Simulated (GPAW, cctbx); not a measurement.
# What bonds do to a routine refinement of SrNbO₃

SrNbO₃, cubic, space group Pm3̄m (No. 221), a = 4.060 Å. X-ray intensities were simulated from a PBE density from GPAW (a 550 eV cutoff and 5 × 5 × 5 k-points), with known thermal motion and noise (60,000 counts for the strongest reflection, and 0.5 % on top), and then refined in cctbx with spherical atoms, as is usual. The goodness of fit tells how far the misfit exceeds the noise, for three ranges of the data; d is the spacing of the reflecting planes.

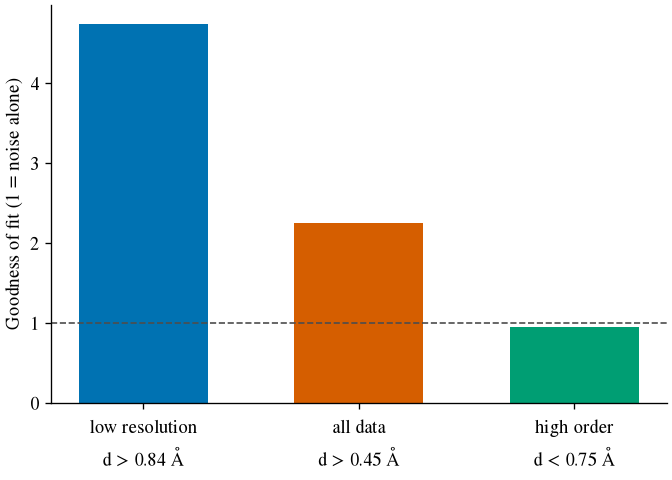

With the low-resolution data alone the goodness of fit is 4.7, with the high-order data 0.9. The shared and shifted outer electrons show at low angles; at high angles the cores do nearly all of the scattering, and they stay spherical. In all three fits the displacement parameters stay within 5 % or three standard uncertainties of the true ones.

```
          data  unique reflections  goodness of fit  R1 (%)
low resolution                  23             4.74    0.59
      all data                 109             2.25    0.41
    high order                  77             0.95    0.25
```

Wall times of the underlying runs (SrNbO3), on shared hosts:

| program | run | level | atoms | k-mesh | cutoff | hardware | runs | wall time |
| --- | --- | --- | --- | --- | --- | --- | --- | --- |
| GPAW | SCF and density | PBE | 5 | 5×5×5 | 550 eV | 4 MPI ranks of AMD EPYC 9R14 (Zen 4) | 1 | 8.2 s |
| cctbx | simulated reflections | – | – | – | – | 1 thread of AMD EPYC 9R14 (Zen 4) | 1 | 0.25 s |
| cctbx | refinement | – | – | – | – | 1 thread of AMD EPYC 9R14 (Zen 4) | 3 | 0.44 to 0.48 s each |

Each time is that of one step. Some steps read the files of earlier runs, which need not all be listed here.
